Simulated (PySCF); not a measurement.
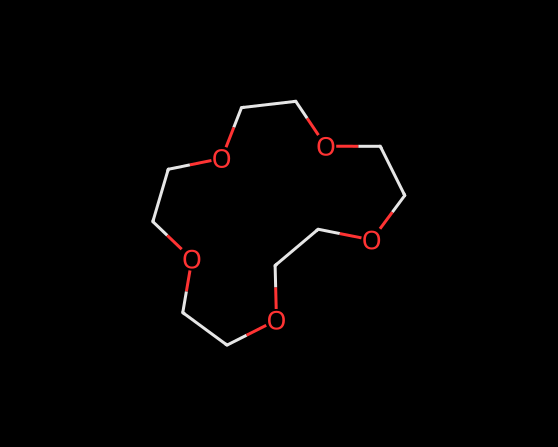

(Drawn from a calculation with PySCF.)

Skeletal drawing of a molecule.

Transcribe the drawing into SMILES.

C1COCCOCCOCCOCCO1

What is the molecular formula?

C10H20O5.

An optimisation with GFN2-xTB gave a structure of which point group?

C2.

Timing: the TDDFT PBE/6-31G* run behind this (35 atoms in its input) took 1.9 min of wall time on one thread of Arm Neoverse N1, with a peak memory of 0.54 GiB. The host was shared with other jobs, which can slow a run.
